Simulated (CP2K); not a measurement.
**GaHICl (SMILES [Cl][GaH][I]): GFN1-xTB**

What is the energy change on altering one bond length of GaHICl at GFN1-xTB? 

The results are computed with CP2K 2026.2.

2 further runs of the same task are left out: 2 set aside as unsound or not needed.

## (1) The molecule

The species is GaHICl (4 atoms), meant as a singlet with charge 0. As SMILES, `[Cl][GaH][I]`. Geometry: a GFN2-xTB relaxation, a rough one for these elements and not checked as a minimum.

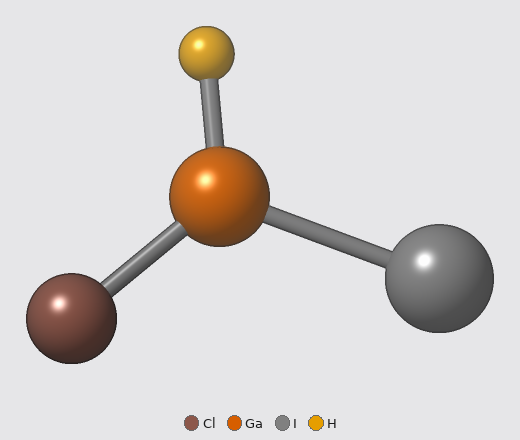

The structure, seen from a chosen angle (chlorine brown, gallium orange, iodine grey, hydrogen amber).

## (2) Energy and forces at GFN1-xTB

The input, molecule.xyz:

```xyz
4

Cl    -2.038300     0.042850    -0.497490
Ga    -0.011850     0.205690    -0.095070
I      1.184030    -1.683630     1.020100
H      0.866130     1.435090    -0.427540
```

The input, run.py:

```python
import numpy as np
from ase.io import read
from ase.calculators.cp2k import CP2K

atoms = read("molecule.xyz")
atoms.set_cell([19.2, 19.1, 17.5])
atoms.center()
inp = """
&FORCE_EVAL
 METHOD Quickstep
 &DFT
  &QS
   METHOD XTB
   EPS_DEFAULT 1.0E-10
   &XTB
    GFN_TYPE 1
    CHECK_ATOMIC_CHARGES F
   &END XTB
  &END QS
  # no periodic images
  &POISSON
   PERIODIC NONE
   POISSON_SOLVER ANALYTIC
  &END POISSON
  &SCF
   SCF_GUESS ATOMIC
   EPS_SCF 1.0E-06
   MAX_SCF 80
   ADDED_MOS 2
   &DIAGONALIZATION
    ALGORITHM STANDARD
   &END DIAGONALIZATION
   &MIXING
    METHOD BROYDEN_MIXING
    ALPHA 0.3
    NBUFFER 8
   &END MIXING
  &END SCF
  &PRINT
   &MOMENTS
    PERIODIC F
    REFERENCE COM
    MAX_MOMENT 1
   &END MOMENTS
   &MO ON
    ENERGIES T
    OCCUPATION_NUMBERS T
    NDIGITS 6
    &EACH
     QS_SCF 0
    &END EACH
    ADD_LAST NUMERIC
   &END MO
   &HIRSHFELD OFF
   &END HIRSHFELD
  &END PRINT
 &END DFT
 # structure
 &SUBSYS
 &END SUBSYS
&END FORCE_EVAL
"""
cp2k = CP2K(command="cp2k.psmp -s", label="gas", inp=inp, basis_set=None, basis_set_file=None, potential_file=None, pseudo_potential=None, xc=None, cutoff=None, max_scf=None, charge=None, uks=False,
            force_eval_method=None, print_level="LOW", poisson_solver=None, stress_tensor=False)
atoms.calc = cp2k
e = atoms.get_potential_energy()
f = atoms.get_forces()
print(f"energy = {e:.6f} eV")
print("forces (eV/angstrom):")
for s, v in zip(atoms.get_chemical_symbols(), f):
    print(f"{s:2s} {v[0]:10.5f} {v[1]:10.5f} {v[2]:10.5f}")
```

Command:

```
$ OMP_NUM_THREADS=1 python run.py
```

The program printed:

```text
energy = -277.476977 eV
forces (eV/angstrom):
Cl   -0.99930   -0.08542   -0.19769
Ga    1.26640    0.65898    0.01181
I     0.10502   -0.51179    0.24899
H    -0.37213   -0.06177   -0.06311
```

gas.out:

```text
CP2K| version string:                                       CP2K version 2026.2
 CP2K| Input file name                                                   gas.inp

[... 19 lines left out ...]
 *** WARNING in qs_kind_types.F:2330 :: Information provided in the input ***
[... 50 lines left out ...]
  Step     Update method      Time    Convergence         Total energy    Change
[... 25 lines left out ...]
  Repulsive potential energy:                                   0.03160858833898
[... 2 lines left out ...]
  Dispersion energy:                                           -0.00137032164119
[... 5 lines left out ...]
 TB_DIPOLE| Ref. Point [Bohr]      19.58124886      16.68981938      16.89061903
[... 2 lines left out ...]
 TB_DIPOLE| Derivative [a.u.]       0.00000000       0.00000000       0.00000000
[... 39 lines left out ...]
 -------------------------------------------------------------------------------
```

It took 1.4 s on 1 thread of Intel Xeon Platinum 8488C (Sapphire Rapids), shared host; peak memory 0.19 GiB.

## (3) The distorted shape at the same level

The input, molecule.xyz:

```xyz
4

Cl    -2.277484     0.420727    -0.720532
Ga    -0.251034     0.583567    -0.318112
I      1.184030    -1.683630     1.020100
H      0.626946     1.812967    -0.650582
```

The input, cp2k_ase.py:

```python
import numpy as np
from ase.io import read
from ase.calculators.cp2k import CP2K

atoms = read("molecule.xyz")
atoms.set_cell([19.5, 19.5, 17.7])
atoms.center()
cp2k_input = """
&FORCE_EVAL
  METHOD QS
  &DFT
    &QS
      METHOD XTB
      EPS_DEFAULT 1.0E-10
      &XTB
        GFN_TYPE 1
        CHECK_ATOMIC_CHARGES F
      &END XTB
    &END QS
    ! isolated system
    &POISSON
      PERIODIC NONE
      POISSON_SOLVER ANALYTIC
    &END POISSON
    &SCF
      SCF_GUESS ATOMIC
      EPS_SCF 1.0E-06
      MAX_SCF 80
      ADDED_MOS 2
      &DIAGONALIZATION
        ALGORITHM STANDARD
      &END DIAGONALIZATION
      &MIXING
        METHOD BROYDEN_MIXING
        ALPHA 0.3
        NBUFFER 8
      &END MIXING
    &END SCF
    &PRINT
      &MOMENTS
        PERIODIC F
        REFERENCE COM
        MAX_MOMENT 1
      &END MOMENTS
      &MO ON
        ENERGIES T
        OCCUPATION_NUMBERS T
        NDIGITS 6
        &EACH
          QS_SCF 0
        &END EACH
        ADD_LAST NUMERIC
      &END MO
      &HIRSHFELD OFF
      &END HIRSHFELD
    &END PRINT
  &END DFT
  ! atoms, cell and kinds
  &SUBSYS
  &END SUBSYS
&END FORCE_EVAL
"""
calc = CP2K(command="cp2k.psmp -s", label="qs", inp=cp2k_input, basis_set=None, basis_set_file=None, potential_file=None, pseudo_potential=None, xc=None, cutoff=None, max_scf=None, charge=None, uks=False,
            force_eval_method=None, print_level="LOW", poisson_solver=None, stress_tensor=False)
atoms.calc = calc
e = atoms.get_potential_energy()
f = atoms.get_forces()
print(f"energy = {e:.6f} eV")
print("forces (eV/angstrom):")
for s, v in zip(atoms.get_chemical_symbols(), f):
    print(f"{s:2s} {v[0]:10.5f} {v[1]:10.5f} {v[2]:10.5f}")
```

Command:

```
$ OMP_NUM_THREADS=1 python cp2k_ase.py
```

The program printed:

```text
energy = -276.546373 eV
forces (eV/angstrom):
Cl   -0.79809   -0.16904   -0.11362
Ga    2.51986   -1.79455    1.38889
I    -1.51036    2.20397   -1.32891
H    -0.21141   -0.24038    0.05363
```

qs.out:

```text
CP2K| version string:                                       CP2K version 2026.2
 CP2K| Input file name                                                    qs.inp

[... 19 lines left out ...]
 *** WARNING in qs_kind_types.F:2330 :: Information provided in the input ***
[... 50 lines left out ...]
  Step     Update method      Time    Convergence         Total energy    Change
[... 26 lines left out ...]
  Repulsive potential energy:                                   0.01865488030048
[... 2 lines left out ...]
  Dispersion energy:                                           -0.00130673127710
[... 5 lines left out ...]
 TB_DIPOLE| Ref. Point [Bohr]      19.88479784      17.03602515      17.09832587
[... 2 lines left out ...]
 TB_DIPOLE| Derivative [a.u.]       0.00000000       0.00000000       0.00000000
[... 39 lines left out ...]
 -------------------------------------------------------------------------------
```

Wall time 1.4 s (1 thread of Intel Xeon Platinum 8488C (Sapphire Rapids), shared host); peak memory 0.19 GiB.

## (4) Summary of results

At GFN1-xTB:

| quantity | value |
| --- | --- |
| first shape: total energy | -10.19709 Eh |
| first shape: dipole moment (from atomic charges alone) | 1.32 D |
| first shape: HOMO energy | -11.77 eV |
| first shape: LUMO energy | -5.98 eV |
| first shape: HOMO–LUMO gap | 5.79 eV |
| first shape: dispersion energy | -3.60 kJ/mol |
| distorted shape: total energy | -10.16289 Eh |
| distorted shape: dipole moment (from atomic charges alone) | 0.98 D |
| distorted shape: HOMO energy | -10.93 eV |
| distorted shape: LUMO energy | -7.20 eV |
| distorted shape: HOMO–LUMO gap | 3.74 eV |
| distorted shape: dispersion energy | -3.43 kJ/mol |
| energy change with the Ga2–I3 bond stretched from 2.499 to 2.998 Å | 0.931 eV |

With the Ga2–I3 bond stretched from 2.499 to 2.998 Å the energy rises by 0.93 eV (21.5 kcal/mol). The first shape isn't relaxed at this level, so the change isn't measured from a minimum. The dipole (first shape) comes from point charges on the atoms alone, without atomic dipoles, so it is partial. The dipole (distorted shape) comes from point charges on the atoms alone, without atomic dipoles, so it is partial.
